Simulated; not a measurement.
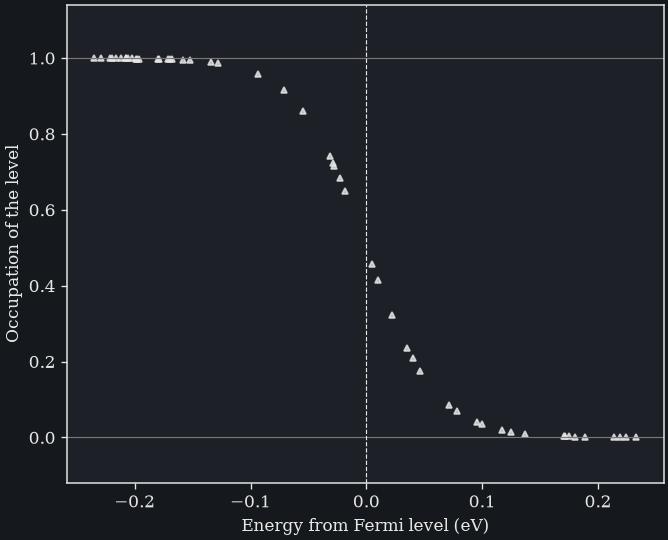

Occupations of the one-electron levels of the k mesh against their energy, from a run on LiPb$_{2}$N$_{3}$, space group Cmmm (No. 65), 6 atoms in the cell, SrCu2O3-65 type type, with the program.

**Name the smearing function and its width.**

Fermi-Dirac smearing with a width of 0.03 eV. The occupations stay between 0 and 1 and have long exponential tails; the slope at the Fermi level is 1/(4 × width).

The r2SCAN+rVV10 single point behind this (6 atoms in its input) took 42 s of wall time on 2 threads of Arm Neoverse V1, with a peak memory of 1.1 GiB. The host was shared, so the time is rough. The program was a development build.
